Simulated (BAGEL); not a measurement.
# UHF/3-21G (density fitting with qzvpp-jkfit) run of CH4NOSi (SMILES NC(=O)[SiH2])

What is the vertical doublet–quartet gap of CH4NOSi at UHF/3-21G (density fitting with qzvpp-jkfit)? 

The results are computed with BAGEL 1.2.2.

2 further runs of the same task are left out: 2 that didn't finish. Runs told in other sessions of the task aren't counted.

## Step 1: The structure to begin with

The species is CH4NOSi (8 atoms), meant as a doublet with charge 0. As SMILES, `NC(=O)[SiH2]`. The shape is that of a GFN2-xTB optimisation.

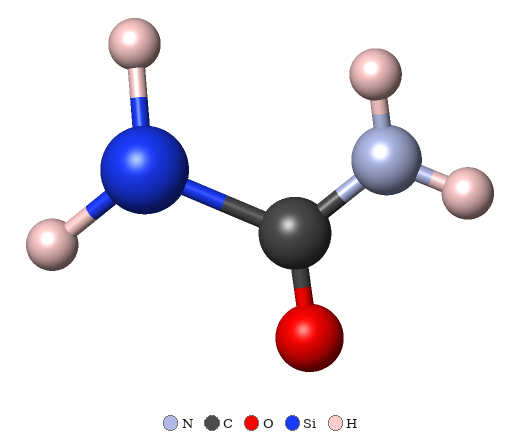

Viewed from a chosen angle; nitrogen light blue, carbon dark grey, oxygen red, silicon blue, hydrogen pink.

## Step 2: The energy at UHF/3-21G (density fitting with qzvpp-jkfit)

Contents of job.json:

```json
{ "bagel" : [

{
  "title" : "molecule",
  "basis" : "3-21g",
  "df_basis" : "qzvpp-jkfit",
  "angstrom" : true,
  "geometry" : [
    { "atom" : "N", "xyz" : [       0.095860,       1.353970,      -0.170390 ] },
    { "atom" : "C", "xyz" : [       0.637640,       0.115570,      -0.001580 ] },
    { "atom" : "O", "xyz" : [       1.846940,      -0.062770,      -0.045320 ] },
    { "atom" : "Si", "xyz" : [      -0.521540,      -1.310360,       0.349820 ] },
    { "atom" : "H", "xyz" : [       0.709190,       2.139400,      -0.316880 ] },
    { "atom" : "H", "xyz" : [      -0.892290,       1.517610,      -0.111050 ] },
    { "atom" : "H", "xyz" : [      -1.928160,      -1.119270,       0.024240 ] },
    { "atom" : "H", "xyz" : [       0.052360,      -2.634160,       0.271160 ] }
  ]
},

{ "title" : "uhf", "nopen" : 1 },

{ "title" : "print", "file" : "orbitals.molden", "orbitals" : true }

]}
```

Launch:

```
$ BAGEL_NUM_THREADS=1 BAGEL job.json > job.out
```

What it wrote:

```text
* using 1 threads per process

  ===============================================================
  ===============================================================

  *** Geometry ***

  { "atom" : "N", "xyz" : [      0.181149,      2.558632,     -0.321990 ] },
  { "atom" : "C", "xyz" : [      1.204965,      0.218396,     -0.002986 ] },
  { "atom" : "O", "xyz" : [      3.490211,     -0.118618,     -0.085642 ] },
  { "atom" : "Si", "xyz" : [     -0.985568,     -2.476222,      0.661064 ] },
  { "atom" : "H", "xyz" : [      1.340175,      4.042880,     -0.598816 ] },
  { "atom" : "H", "xyz" : [     -1.686184,      2.867867,     -0.209854 ] },
  { "atom" : "H", "xyz" : [     -3.643694,     -2.115114,      0.045807 ] },
  { "atom" : "H", "xyz" : [      0.098946,     -4.977841,      0.512418 ] },

  Number of auxiliary basis functions:      429

  Since a DF basis is specified, we compute 2- and 3-index integrals:
    o Being stored without compression. Storage requirement is 0.008 GB

  Number of basis functions:       48
  Number of electrons      :       39

    * METHOD: MOLECULE                             0.13

  *** Open-shell HF ***

  === Nuclear Repulsion ===
   150.5619718426

      * DIIS with orbital gradients will be used.

  === UHF iteration (3-21g) ===
      0       -455.71641193          0.05770883           0.05
      1       -455.82822963          0.04388133           0.05
      2       -455.86829567          0.03376799           0.05
      3       -455.91492786          0.00249092           0.05
      4       -455.91600274          0.00111122           0.05
      5       -455.91655309          0.00051202           0.05
      6       -455.91675041          0.00019462           0.05
      7       -455.91683881          0.00013444           0.05
      8       -455.91692219          0.00009318           0.05
      9       -455.91701011          0.00006968           0.05
     10       -455.91710424          0.00006202           0.05
     11       -455.91719245          0.00005539           0.05
     12       -455.91721510          0.00004204           0.05
     13       -455.91721843          0.00001474           0.05
     14       -455.91721923          0.00001264           0.05
     15       -455.91721960          0.00000793           0.05
     16       -455.91721962          0.00000416           0.05
     17       -455.91721957          0.00000277           0.05
     18       -455.91721958          0.00000249           0.05
     19       -455.91721966          0.00000183           0.05
     20       -455.91721971          0.00000112           0.05
     21       -455.91721972          0.00000044           0.05
     22       -455.91721973          0.00000016           0.05
     23       -455.91721973          0.00000013           0.05
     24       -455.91721973          0.00000005           0.05
     25       -455.91721973          0.00000003           0.05
     26       -455.91721973          0.00000001           0.05
     27       -455.91721973          0.00000001           0.05
    * SCF iteration converged.

    * S^2 (UHF) is 0.7937

    * Permanent dipole moment:
           (    1.324849,    -0.541173,     0.038597) a.u.

    * METHOD: UHF                                  1.55

    * METHOD: PRINT                                0.01

  ===============================================================
```

Run time: 1.8 s. Hardware: 1 thread of Arm Neoverse V1, shared host; peak memory 0.084 GiB.

## Step 3: The quartet

Contents of job.json:

```json
{ "bagel" : [

{
  "title" : "molecule",
  "basis" : "3-21g",
  "df_basis" : "qzvpp-jkfit",
  "angstrom" : "true",
  "geometry" : [
    { "atom" : "N", "xyz" : [    0.095860,    1.353970,   -0.170390 ] },
    { "atom" : "C", "xyz" : [    0.637640,    0.115570,   -0.001580 ] },
    { "atom" : "O", "xyz" : [    1.846940,   -0.062770,   -0.045320 ] },
    { "atom" : "Si", "xyz" : [   -0.521540,   -1.310360,    0.349820 ] },
    { "atom" : "H", "xyz" : [    0.709190,    2.139400,   -0.316880 ] },
    { "atom" : "H", "xyz" : [   -0.892290,    1.517610,   -0.111050 ] },
    { "atom" : "H", "xyz" : [   -1.928160,   -1.119270,    0.024240 ] },
    { "atom" : "H", "xyz" : [    0.052360,   -2.634160,    0.271160 ] }
  ]
},
{ "title" : "uhf", "nopen" : 3 },
{ "title" : "print", "file" : "orbitals.molden", "orbitals" : "true" }

]}
```

Launch:

```
$ BAGEL_NUM_THREADS=1 BAGEL job.json > job.out
```

What it wrote:

```text
* using 1 threads per process

  ===============================================================
  ===============================================================

  *** Geometry ***

  { "atom" : "N", "xyz" : [      0.181149,      2.558632,     -0.321990 ] },
  { "atom" : "C", "xyz" : [      1.204965,      0.218396,     -0.002986 ] },
  { "atom" : "O", "xyz" : [      3.490211,     -0.118618,     -0.085642 ] },
  { "atom" : "Si", "xyz" : [     -0.985568,     -2.476222,      0.661064 ] },
  { "atom" : "H", "xyz" : [      1.340175,      4.042880,     -0.598816 ] },
  { "atom" : "H", "xyz" : [     -1.686184,      2.867867,     -0.209854 ] },
  { "atom" : "H", "xyz" : [     -3.643694,     -2.115114,      0.045807 ] },
  { "atom" : "H", "xyz" : [      0.098946,     -4.977841,      0.512418 ] },

  Number of auxiliary basis functions:      429

  Since a DF basis is specified, we compute 2- and 3-index integrals:
    o Being stored without compression. Storage requirement is 0.008 GB

  Number of basis functions:       48
  Number of electrons      :       39

    * METHOD: MOLECULE                             0.13

  *** Open-shell HF ***

  === Nuclear Repulsion ===
   150.5619718426

      * DIIS with orbital gradients will be used.

  === UHF iteration (3-21g) ===
      0       -455.54882899          0.04983245           0.05
      1       -455.68338369          0.03363624           0.05
      2       -455.73514123          0.02058526           0.05
      3       -455.76090920          0.00526332           0.05
      4       -455.76999149          0.00275446           0.05
      5       -455.77259168          0.00108948           0.05
      6       -455.77302380          0.00065686           0.05
      7       -455.77325640          0.00034995           0.05
      8       -455.77333211          0.00019022           0.05
      9       -455.77335394          0.00007513           0.05
     10       -455.77335750          0.00005129           0.05
     11       -455.77335915          0.00004214           0.05
     12       -455.77336020          0.00003764           0.05
     13       -455.77336198          0.00003109           0.05
     14       -455.77336380          0.00002259           0.05
     15       -455.77336512          0.00001290           0.05
     16       -455.77336548          0.00000677           0.05
     17       -455.77336554          0.00000461           0.05
     18       -455.77336556          0.00000284           0.05
     19       -455.77336556          0.00000145           0.05
     20       -455.77336556          0.00000096           0.05
     21       -455.77336556          0.00000070           0.05
     22       -455.77336556          0.00000060           0.05
     23       -455.77336556          0.00000053           0.05
     24       -455.77336557          0.00000042           0.05
     25       -455.77336557          0.00000021           0.05
     26       -455.77336557          0.00000008           0.05
     27       -455.77336557          0.00000005           0.05
     28       -455.77336557          0.00000002           0.05
     29       -455.77336557          0.00000001           0.05
    * SCF iteration converged.

    * S^2 (UHF) is 3.7671

    * Permanent dipole moment:
           (    0.635983,    -0.512252,     0.189301) a.u.

    * METHOD: UHF                                  1.68

    * METHOD: PRINT                                0.01

  ===============================================================
```

Run time: 1.9 s. Hardware: 1 thread of Arm Neoverse V1, shared host; peak memory 0.084 GiB.

## Step 4: Results

Level: UHF/3-21G (density fitting with qzvpp-jkfit).

```
                                        quantity          value
                           doublet: total energy  -455.91722 Eh
                          doublet: dipole moment         3.64 D
                                   doublet: ⟨S²⟩          0.794
                           quartet: total energy  -455.77337 Eh
                          quartet: dipole moment         2.13 D
                                   quartet: ⟨S²⟩          3.767
vertical energy of the quartet above the doublet       3.914 eV
```

In words: At this shape the quartet lies 3.91 eV (90 kcal/mol) above the doublet.
